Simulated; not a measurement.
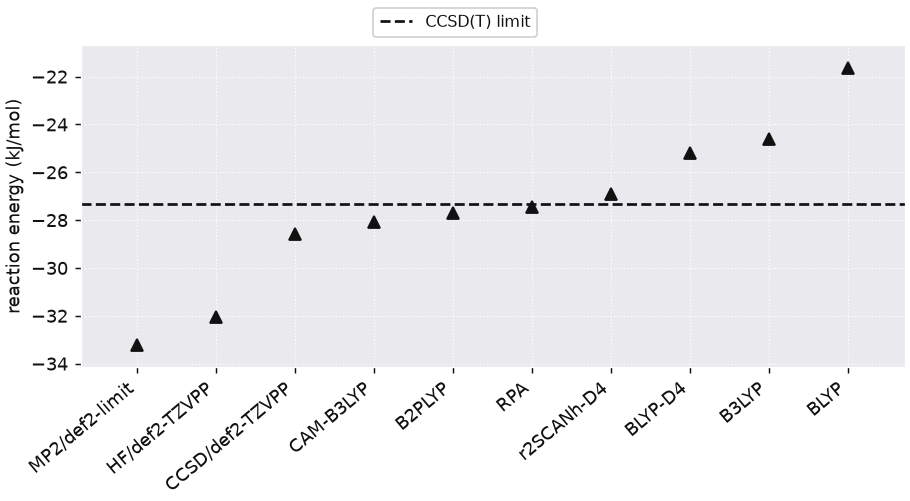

Electronic reaction energy of CH₇BSSi (C[SiH2]BS) → CH₇BSSi ([SiH3]CBS) (SMILES in brackets) at several levels (functionals in def2-TZVPP unless a basis is named), isolated molecules at PBE0-D4 triple-zeta geometries, minima by their frequencies, no zero-point or thermal terms. The line is frozen-core CCSD(T) at the basis limit (MP2 extrapolated from triple and quadruple zeta, plus CCSD(T) less MP2 in a smaller set). B2PLYP and RPA hold a correlation term that converges slowly with the basis, so part of the distance to the limit is basis error. No dispersion term is added to CAM-B3LYP, B2PLYP, B3LYP and BLYP. The distance of CCSD/def2-TZVPP to the limit includes basis error.

What range do the values span, the line included?

From −33.2 kJ/mol (MP2/def2-limit) to −21.6 kJ/mol (BLYP).

What do zero-point energy and temperature add?

Zero-point change −4.0 kJ/mol; at 298.15 K and 1 bar the CCSD(T) limit plus thermal terms gives an enthalpy of reaction of −32.2 and a free energy of −29.8 kJ/mol (harmonic PBE0-D4 modes, ideal gas).

Known limits of this run: one conformer of each flexible molecule.
